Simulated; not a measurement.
Geometry relaxation of EuPtSi₃ (part 1 of 2)

EuPtSi₃ (I4mm, 5 atoms in the cell), computed with DFT, PBE, plane waves, PAW, Ueff = 6 eV on Eu f, spin-polarised.

Figures and captions count atoms from 1; the log counts them from 0 in places.

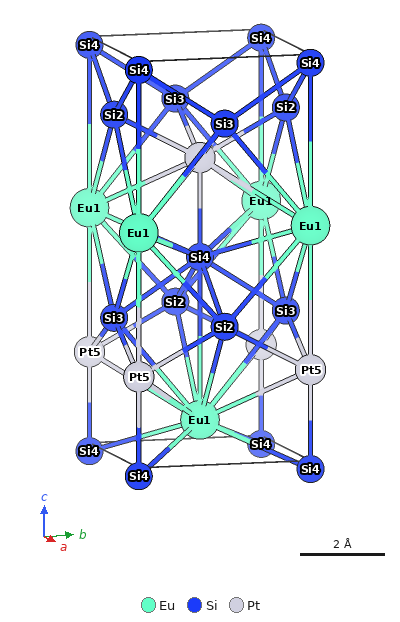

Fig. 1: The structure as given in the input (ball-and-stick view of the cell 2 times as large as that of the calculation, set on its symmetry axes, seen slightly off an axis; atoms are numbered from 1 in the order of the input).

### The input
```yaml
crystal:
  lattice:
    - [-2.15185575, 2.15185575, 4.9463265011]
    - [2.15185575, -2.15185575, 4.9463265011]
    - [2.15185575, 2.15185575, -4.9463265011]
  atoms:
    - { symbol: Eu, position: [0.5782915883, 0.5782915883, 0.0], spin: 7.56 }
    - { symbol: Si, position: [0.8382803734, 0.3382803734, 0.5] }
    - { symbol: Si, position: [0.3382803734, 0.8382803734, 0.5] }
    - { symbol: Si, position: [0.9792279333, 0.9792279333, 0.0] }
    - { symbol: Pt, position: [0.2237167315, 0.2237167315, 0.0] }
basis:
  ecutwfc: 300
  ecutrho_ratio: 4
kpoints:
  mp_grid: { grid: [6, 6, 6] }
hamiltonian:
  xc: pbe
  hubbard:
    sites:
      - { species: Eu, l: f, u_eff: 6.0, starting_ns: start.occupation_matrices }
    ns_hold: { iters: 6 }
scf:
  occupations: { method: gaussian, width: 0.05 }
  lower_state_search: "off"
output:
  forces: true
  stress: true
  eigenvalues: true
  populations: true
magnetization:
  spin_polarized: true
relax:
  f_tol: 0.01
  max_steps: 40
  cell: { stress_tol: 0.1, fix: [volume] }
```

Run on 4 threads of AMD EPYC (Zen 4), 64 GiB of memory available, shared host.

Run as:
```bash
dft run input.yaml --threads 4 --pin off --max-ram 10240MiB --backend cpu --events-out ev --progress --plain --runs-dir out
```

### Log
```
Warning: basis.ecutwfc = 300 eV is below the records' recommended 420 eV, and the density's cutoff is lower with it unless basis.ecutrho_ratio is high enough to keep the records' density cutoff: compare with a run at a higher cutoff
Warning: basis.ecutrho_ratio = 4 (ecutrho = 1200 eV) is below the records' recommended 1680 eV
Eu: projections on atomic orbitals take those of the free atom [Kr 4d10] 4f7 5s2 5p6 5d0 6s2, of charge +0.00 (hamiltonian.pseudopotentials.projection_atoms); the dataset's partial waves leave at most 1.0e-3 of an orbital's norm unspanned inside its sphere
Si: projections on atomic orbitals take those of the free atom [Ne] 3s2 3p2, of charge +0.00 (hamiltonian.pseudopotentials.projection_atoms); the dataset's partial waves leave at most 6.1e-8 of an orbital's norm unspanned inside its sphere
Pt: projections on atomic orbitals take those of the free atom [Kr 4d10 4f14] 5s2 5p6 5d9 6s1, of charge +0.00 (hamiltonian.pseudopotentials.projection_atoms); the dataset's partial waves leave at most 9.1e-5 of an orbital's norm unspanned inside its sphere
hamiltonian.hubbard.sites[].starting_ns: atoms 0 take their starting occupation matrices from start.occupation_matrices, whose run converged (SHA-256 )
Engine: dft, x86_64-unknown-linux-gnu
Pseudopotentials: kind: paw
Pseudopotential: Eu, paw, valence charge 17, recommended cutoff 420 eV (normal), Eu.paw
Pseudopotential: Si, paw, valence charge 4, recommended cutoff 420 eV (normal), Si.paw
Pseudopotential: Pt, paw, valence charge 18, recommended cutoff 420 eV (normal), Pt.paw
Functional definition: PBE
  parameter kappa = 0.804
  parameter beta = 0.06672455060314922
  exchange = pbe_x(kappa = kappa, mu = beta*pi^2/3)
  correlation = pbe_c(beta = beta)
Crystal: 5 atoms, lattice volume = 91.616 Å³
Basis set: ecut = 300 eV, 1049 PW (Γ), exchange–correlation on 72×72×72 points (8 copies of the dense FFT grid, shifted against one another)
Bands: 33, of which v1, the nominal top of the filled ones, is band 24 counted from 1 (23 counted from 0)
Symmetry: 8 space group operations
Space group: I4mm (ITA 107), of the structure as read, at distance tolerance 4.5e-5 Å
Magnetic group: BNS 107.227 (UNI 887), of the structure as read, at distance tolerance 4.5e-5 Å
k-points: 30 of 216 (time reversal used)
Non-local potential: Eu, projectors of the file, l = 0: 3, l = 1: 2, l = 2: 2, l = 3: 3
Non-local potential: Si, projectors of the file, l = 0: 2, l = 1: 2, l = 2: 2
Non-local potential: Pt, projectors of the file, l = 0: 3, l = 1: 2, l = 2: 2, l = 3: 1
PAW form: soft (Blöchl's): semilocal exchange-correlation on the pseudo side does not see the compensation charge
PAW one-centre angular grid: Eu, 590 points (default); XC on 64 Gauss nodes
PAW one-centre angular grid: Si, 110 points (default); XC on 64 Gauss nodes
PAW one-centre angular grid: Pt, 590 points (default); XC on 64 Gauss nodes
Initial density: superposition of atomic densities (chi_scale 0.1, normalization cell)
Starting moments: Σ|m| = 7.56 μB on 1 of 5 sites
Initial wavefunctions: pseudopotential atomic-orbital guess
Functional: x = pbe(κ = 0.804, μ = 0.2195149727645171), c = pbe(β = 0.06672455060314922)
SCF iter   1: F=—  HF=-23199.352823 eV  |F-HF|=—  |Δ(HF+E_count)|=         —  Δρ=2.06e-1 (↑2.06e-1 ↓1.57e-1)  dr2=1.18e1  dr2_m=2.63e1  M=7.252 μB ∫|m|=7.540 μB  β_m=1.00  ethr=3.10e-3  ⟨swp⟩=6.6  Hψ=8497  notcnv=0
preconditioner: auto → Kerker (q_TF=auto, 2.441 Å⁻¹)  [metal: Δε(μ)=0.018 eV  Ē_g=10.300 eV  σ=0.050 eV  W_gap=0.20  n_scr=30 (ndim 8)  ℏωp=23.6 eV  f_vac=0.000  D(μ)=2.66/eV (n_scr^D=14)]
spin=Collinear: Kerker preconditioning applied to the charge; magnetization (m = ρ↑ − ρ↓) channel mixes plain (no charge-response kernel on spin).
SCF iter   2: F=—  HF=-23192.230018 eV  |F-HF|=—  |Δ(HF+E_count)|=    7.12e0  Δρ=3.96e-2 (↑3.96e-2 ↓2.22e-2)  dr2=1.79e0  dr2_m=5.03e-1  M=7.051 μB ∫|m|=7.289 μB  β_m=1.00  ethr=3.10e-3  ⟨swp⟩=3.0  Hψ=4895  notcnv=0  defer=175
SCF iter   3: F=—  HF=-23194.686244 eV  |F-HF|=—  |Δ(HF+E_count)|=    2.46e0  Δρ=1.24e-2 (↑1.24e-2 ↓7.81e-3)  dr2=2.91e-1  dr2_m=1.59e-2  M=7.046 μB ∫|m|=7.188 μB  β_m=1.00  ethr=3.10e-3  ⟨swp⟩=3.3  Hψ=3728  notcnv=0  defer=172
SCF iter   4: F=—  HF=-23197.043150 eV  |F-HF|=—  |Δ(HF+E_count)|=    2.36e0  Δρ=9.99e-3 (↑9.99e-3 ↓4.20e-3)  dr2=1.35e-1  dr2_m=2.27e-2  M=6.988 μB ∫|m|=7.128 μB  β_m=0.30  ethr=6.20e-4  ⟨swp⟩=3.5  Hψ=4380  notcnv=0  defer=151
SCF iter   5: F=—  HF=-23198.622109 eV  |F-HF|=—  |Δ(HF+E_count)|=    1.58e0  Δρ=4.07e-3 (↑2.03e-3 ↓4.07e-3)  dr2=1.07e-2  dr2_m=6.62e-3  M=7.024 μB ∫|m|=7.146 μB  β_m=1.00  ethr=2.86e-4  ⟨swp⟩=2.5  Hψ=3337  notcnv=0  defer=151
SCF iter   6: F=—  HF=-23199.268349 eV  |F-HF|=—  |Δ(HF+E_count)|=   6.46e-1  Δρ=1.96e-3 (↑1.26e-3 ↓1.96e-3)  dr2=3.76e-3  dr2_m=9.45e-4  M=7.020 μB ∫|m|=7.140 μB  β_m=1.00  ethr=2.28e-5  ⟨swp⟩=2.4  Hψ=3859  notcnv=0  defer=151
SCF iter   7: F=—  HF=-23199.617148 eV  |F-HF|=—  |Δ(HF+E_count)|=   3.49e-1  Δρ=4.26e-3 (↑4.26e-3 ↓6.53e-4)  dr2=1.23e-2  dr2_m=4.84e-3  M=6.994 μB ∫|m|=7.125 μB  β_m=0.30  ethr=8.00e-6  ⟨swp⟩=2.5  Hψ=3792  notcnv=0  defer=151
Mixer restart at iter 7: flushing history
SCF iter   8: F=—  HF=-23199.740889 eV  |F-HF|=—  |Δ(HF+E_count)|=         —  Δρ=1.84e-3 (↑1.84e-3 ↓7.38e-4)  dr2=1.60e-3  dr2_m=1.33e-3  M=7.005 μB ∫|m|=7.132 μB  β_m=0.30  ethr=8.00e-6  ⟨swp⟩=2.0  Hψ=3629  notcnv=0  defer=151
SCF iter   9: F=—  HF=-23199.803118 eV  |F-HF|=—  |Δ(HF+E_count)|=   6.22e-2  Δρ=8.19e-4 (↑7.47e-4 ↓8.19e-4)  dr2=1.03e-4  dr2_m=4.91e-4  M=7.011 μB ∫|m|=7.135 μB  β_m=1.00  ethr=3.40e-6  ⟨swp⟩=2.0  Hψ=2991  notcnv=0  defer=151
SCF iter  10: F=—  HF=-23199.836465 eV  |F-HF|=—  |Δ(HF+E_count)|=   3.33e-2  Δρ=2.95e-4 (↑2.18e-4 ↓2.95e-4)  dr2=6.84e-5  dr2_m=3.36e-5  M=7.012 μB ∫|m|=7.136 μB  β_m=1.00  ethr=2.20e-7  ⟨swp⟩=2.2  Hψ=3108  notcnv=0  defer=151
SCF iter  11: F=—  HF=-23199.850803 eV  |F-HF|=—  |Δ(HF+E_count)|=   1.43e-2  Δρ=3.65e-4 (↑3.65e-4 ↓1.34e-4)  dr2=6.93e-5  dr2_m=4.91e-5  M=7.011 μB ∫|m|=7.135 μB  β_m=0.30  ethr=1.45e-7  ⟨swp⟩=2.0  Hψ=3372  notcnv=0  defer=151
Mixer restart at iter 11: flushing history
spin-set hold released at iteration 11 (settled: charge residual and site-moment steps within their bounds): the magnetisation degrees of freedom join the quasi-Newton model from the next iteration; the mixer history was flushed
SCF iter  12: F=—  HF=-23199.857694 eV  |F-HF|=—  |Δ(HF+E_count)|=   6.89e-3  Δρ=1.87e-4 (↑1.26e-4 ↓1.87e-4)  dr2=8.34e-6  dr2_m=1.94e-5  M=7.012 μB ∫|m|=7.136 μB  β_m=0.65  ethr=1.45e-7  ⟨swp⟩=2.0  Hψ=2983  notcnv=0  defer=151
SCF iter  13: F=—  HF=-23199.864902 eV  |F-HF|=—  |Δ(HF+E_count)|=   7.21e-3  Δρ=8.62e-4 (↑8.62e-4 ↓1.10e-4)  dr2=4.60e-4  dr2_m=1.93e-4  M=7.009 μB ∫|m|=7.133 μB  β_m=0.50  ethr=1.78e-8  ⟨swp⟩=3.0  Hψ=4535  notcnv=0  defer=151
SCF iter  14: F=—  HF=-23199.864712 eV  |F-HF|=—  |Δ(HF+E_count)|=   1.90e-4  Δρ=1.54e-4 (↑1.54e-4 ↓1.04e-4)  dr2=2.74e-6  dr2_m=1.39e-5  M=7.012 μB ∫|m|=7.135 μB  β_m=0.75  ethr=1.78e-8  ⟨swp⟩=2.6  Hψ=3332  notcnv=0  defer=151
SCF iter  15: F=—  HF=-23199.864719 eV  |F-HF|=—  |Δ(HF+E_count)|=   6.78e-6  Δρ=5.64e-5 (↑5.64e-5 ↓2.45e-5)  dr2=1.12e-6  dr2_m=1.33e-6  M=7.012 μB ∫|m|=7.135 μB  β_m=0.87  ethr=5.83e-9  ⟨swp⟩=2.0  Hψ=2730  notcnv=0  defer=151
iter 16 did not close the SCF: its close was put off until two iterations running show no level that it waits for move by more than its bar (scf_convergence_deferred on its scf_iter line)
SCF iter  16: F=-23199.864719 eV  HF=-23199.864719 eV  |F-HF|=9.10e-9  |Δ(HF+E_count)|=   1.15e-7  Δρ=2.24e-6 (↑1.94e-6 ↓2.24e-6)  dr2=3.10e-8  dr2_m=3.22e-10  M=7.012 μB ∫|m|=7.136 μB  β_m=0.94  ethr=2.13e-10  ⟨swp⟩=14.6  Hψ=11961  notcnv=0
iter 17 did not close the SCF: its close was put off until two iterations running show no level that it waits for move by more than its bar (scf_convergence_deferred on its scf_iter line)
SCF iter  17: F=-23199.864719 eV  HF=-23199.864719 eV  |F-HF|=2.28e-9  |Δ(HF+E_count)|=   2.62e-9  Δρ=9.60e-7 (↑9.60e-7 ↓8.29e-7)  dr2=4.22e-9  dr2_m=2.61e-11  M=7.012 μB ∫|m|=7.136 μB  β_m=0.97  ethr=6.59e-11  ⟨swp⟩=2.1  Hψ=5924  notcnv=0
SCF iter  18: F=-23199.864719 eV  HF=-23199.864719 eV  |F-HF|=1.37e-9  |Δ(HF+E_count)|=  1.20e-10  Δρ=6.20e-7 (↑6.20e-7 ↓5.32e-7)  dr2=1.69e-9  dr2_m=2.31e-11  M=7.012 μB ∫|m|=7.136 μB  ethr=8.98e-12  ⟨swp⟩=1.5  Hψ=5545  notcnv=0
SCF 1 converged in 18 iterations: F = -23199.864719 eV  dr2 = 1.69e-9
  greatest PAW one-centre occupation: 1.000 electrons in one spin orbital (limit 2), on the Pt atom at site 4 (counted from 0), in its partial waves of l = 0
relax step   1: F+E_penalty+E_count = -23199.86471863 eV  Δ(F+E_penalty+E_count) = +0.000e0 eV  max|allowed force component| = 9.755e-2 eV/Å  Δτ_max = 0.0000 Å  P = +0.755 GPa  Ω = 91.616 Å³  fix = [volume]  reactions: volume +0.755 GPa  (18 SCF iters, dr2 threshold 1.00e-7 eV, accepted)
Basis set: ecut = 300 eV, 1057 PW (Γ), exchange–correlation on 72×72×72 points (8 copies of the dense FFT grid, shifted against one another)
Initial density: handed on by an earlier stage of this run
Starting moments: Σ|m| = 7.56 μB on 1 of 5 sites; this step starts from the density that it was given
Initial wavefunctions: those handed on with the density
iter 1 solved again at ethr=9.88e-7 eV; its pass at ethr=3.10e-3 eV (dr2=4.64e-4 eV) is discarded
SCF iter   1: F=—  HF=-23199.864517 eV  |F-HF|=—  |Δ(HF+E_count)|=         —  Δρ=1.65e-3 (↑1.65e-3 ↓1.34e-3)  dr2=3.94e-4  dr2_m=1.78e-3  M=7.011 μB ∫|m|=7.135 μB  β_m=0.30  ethr=9.88e-7  ⟨swp⟩=2.7  Hψ=12693  notcnv=0
preconditioner: auto → Kerker (q_TF=auto, 2.441 Å⁻¹)  [metal: Δε(μ)=0.020 eV  Ē_g=10.683 eV  σ=0.050 eV  W_gap=0.21  n_scr=30 (ndim 8)  ℏωp=23.6 eV  f_vac=0.000  D(μ)=2.90/eV (n_scr^D=14)]
spin=Collinear: Kerker preconditioning applied to the charge; magnetization (m = ρ↑ − ρ↓) channel mixes plain (no charge-response kernel on spin).
SCF iter   2: F=—  HF=-23199.864976 eV  |F-HF|=—  |Δ(HF+E_count)|=   4.59e-4  Δρ=1.17e-3 (↑1.17e-3 ↓9.74e-4)  dr2=1.97e-4  dr2_m=9.21e-4  M=7.011 μB ∫|m|=7.135 μB  β_m=0.65  ethr=8.37e-7  ⟨swp⟩=2.0  Hψ=2092  notcnv=0
SCF iter   3: F=—  HF=-23199.865494 eV  |F-HF|=—  |Δ(HF+E_count)|=   5.18e-4  Δρ=7.57e-5 (↑6.21e-5 ↓7.57e-5)  dr2=1.82e-5  dr2_m=1.47e-6  M=7.011 μB ∫|m|=7.136 μB  β_m=0.64  ethr=4.20e-7  ⟨swp⟩=2.1  Hψ=3191  notcnv=0
SCF iter   4: F=—  HF=-23199.865493 eV  |F-HF|=—  |Δ(HF+E_count)|=   1.34e-6  Δρ=2.90e-5 (↑2.41e-5 ↓2.90e-5)  dr2=4.28e-6  dr2_m=9.68e-8  M=7.010 μB ∫|m|=7.136 μB  β_m=0.82  ethr=3.88e-8  ⟨swp⟩=2.6  Hψ=3207  notcnv=0
SCF iter   5: F=—  HF=-23199.865492 eV  |F-HF|=—  |Δ(HF+E_count)|=   4.21e-7  Δρ=2.37e-5 (↑2.37e-5 ↓8.32e-6)  dr2=7.75e-7  dr2_m=1.12e-7  M=7.011 μB ∫|m|=7.136 μB  β_m=0.71  ethr=9.10e-9  ⟨swp⟩=2.3  Hψ=3149  notcnv=0
SCF iter   6: F=—  HF=-23199.865492 eV  |F-HF|=—  |Δ(HF+E_count)|=   2.02e-7  Δρ=8.54e-6 (↑8.54e-6 ↓5.35e-6)  dr2=1.74e-7  dr2_m=1.60e-8  M=7.010 μB ∫|m|=7.136 μB  β_m=0.68  ethr=1.65e-9  ⟨swp⟩=2.0  Hψ=2865  notcnv=0
SCF iter   7: F=-23199.865492 eV  HF=-23199.865492 eV  |F-HF|=8.11e-9  |Δ(HF+E_count)|=   3.28e-8  Δρ=2.12e-6 (↑2.12e-6 ↓2.03e-6)  dr2=2.28e-8  dr2_m=8.33e-10  M=7.010 μB ∫|m|=7.136 μB  ethr=3.70e-10  ⟨swp⟩=3.7  Hψ=7281  notcnv=0
SCF 2 converged in 7 iterations: F = -23199.865492 eV  dr2 = 2.28e-8
[... from here on the iterations of each SCF are left out, up to the last one ...]
relax step   2: F+E_penalty+E_count = -23199.86549225 eV  Δ(F+E_penalty+E_count) = -7.736e-4 eV  max|allowed force component| = 2.411e-2 eV/Å  Δτ_max = 0.0071 Å  P = +0.849 GPa  Ω = 91.616 Å³  energy of the carried Pulay correction = -2.053e-15 eV  fix = [volume]  reactions: volume +0.849 GPa  (7 SCF iters, dr2 threshold 5.00e-7 eV, accepted)
Basis set: ecut = 300 eV, 1041 PW (Γ), exchange–correlation on 72×72×72 points (8 copies of the dense FFT grid, shifted against one another)
preconditioner: auto → Kerker (q_TF=auto, 2.441 Å⁻¹)  [metal: Δε(μ)=0.013 eV  Ē_g=10.682 eV  σ=0.050 eV  W_gap=0.14  n_scr=30 (ndim 8)  ℏωp=23.6 eV  f_vac=0.000  D(μ)=2.95/eV (n_scr^D=22)]
spin=Collinear: Kerker preconditioning applied to the charge; magnetization (m = ρ↑ − ρ↓) channel mixes plain (no charge-response kernel on spin).
SCF 3 converged in 7 iterations: F = -23199.865655 eV  dr2 = 1.25e-9
relax step   3: F+E_penalty+E_count = -23199.86565483 eV  Δ(F+E_penalty+E_count) = -1.626e-4 eV  max|allowed force component| = 1.152e-2 eV/Å  Δτ_max = 0.0012 Å  P = +0.866 GPa  Ω = 91.616 Å³  energy of the carried Pulay correction = -5.132e-16 eV  fix = [volume]  reactions: volume +0.866 GPa  (7 SCF iters, dr2 threshold 1.57e-7 eV, accepted)
preconditioner: auto → Kerker (q_TF=auto, 2.441 Å⁻¹)  [metal: Δε(μ)=0.010 eV  Ē_g=10.681 eV  σ=0.050 eV  W_gap=0.12  n_scr=30 (ndim 8)  ℏωp=23.6 eV  f_vac=0.000  D(μ)=2.93/eV (n_scr^D=22)]
spin=Collinear: Kerker preconditioning applied to the charge; magnetization (m = ρ↑ − ρ↓) channel mixes plain (no charge-response kernel on spin).
SCF 4 converged in 9 iterations: F = -23199.865665 eV  dr2 = 6.55e-10
relax step   4: F+E_penalty+E_count = -23199.86566494 eV  Δ(F+E_penalty+E_count) = -1.011e-5 eV  max|allowed force component| = 4.003e-3 eV/Å  Δτ_max = 0.0005 Å  P = +0.858 GPa  Ω = 91.616 Å³  fix = [volume]  reactions: volume +0.858 GPa  (9 SCF iters, dr2 threshold 8.29e-9 eV, accepted)
Initial wavefunctions: pseudopotential atomic-orbital guess (no wavefunctions were taken with the density)
preconditioner: auto → Kerker (q_TF=auto, 2.441 Å⁻¹)  [metal: Δε(μ)=0.010 eV  Ē_g=10.681 eV  σ=0.050 eV  W_gap=0.11  n_scr=30 (ndim 8)  ℏωp=23.6 eV  f_vac=0.000  D(μ)=2.94/eV (n_scr^D=22)]
spin=Collinear: Kerker preconditioning applied to the charge; magnetization (m = ρ↑ − ρ↓) channel mixes plain (no charge-response kernel on spin).
SCF 5 converged in 9 iterations: F = -23199.863015 eV  dr2 = 1.14e-12
relax step   5: F+E_penalty+E_count = -23199.86301530 eV  Δ(F+E_penalty+E_count) = +2.650e-3 eV  max|allowed force component| = 4.605e-3 eV/Å  Δτ_max = 0.0000 Å  P = +0.863 GPa  Ω = 91.616 Å³  fix = [volume]  reactions: volume +0.863 GPa  stress off target by 1.43e-1 GPa on what of the cell is left free  SCF on the basis re-selected at this cell (its energy is not comparable with the rows above)  (9 SCF iters)
basis re-selected at this cell: Δ(F+E_penalty+E_count) = +2.650e-3 eV, ΔP = +0.005 GPa vs the last step (what re-selecting the basis moved, of the pressure what is left beyond the Pulay correction that the steps carried, after the strain that the cell walked since its last selection, with what the two solves' SCF thresholds leave and, on support functions, any second-order correction that the steps lacked; it is no measure of the basis error at this ecutwfc). This SCF's stress stands 1.43e-1 GPa from its target on what of the cell is left free (relax.cell.stress_tol is 1.00e-1 GPa) and its largest allowed force component is 4.61e-3 eV/Å (relax.f_tol is 1.00e-2 eV/Å): not within both, so this SCF does not close the relaxation
preconditioner: auto → Kerker (q_TF=auto, 2.441 Å⁻¹)  [metal: Δε(μ)=0.004 eV  Ē_g=10.684 eV  σ=0.050 eV  W_gap=0.04  n_scr=30 (ndim 8)  ℏωp=23.6 eV  f_vac=0.000  D(μ)=2.93/eV (n_scr^D=22)]
spin=Collinear: Kerker preconditioning applied to the charge; magnetization (m = ρ↑ − ρ↓) channel mixes plain (no charge-response kernel on spin).
SCF 6 converged in 7 iterations: F = -23199.863088 eV  dr2 = 1.88e-10
```

Cost: the run behind this (5 atoms in its input) took 23 s of wall time on 4 threads of AMD EPYC 9R14 (Zen 4). The machine was shared, and the program was a development build.
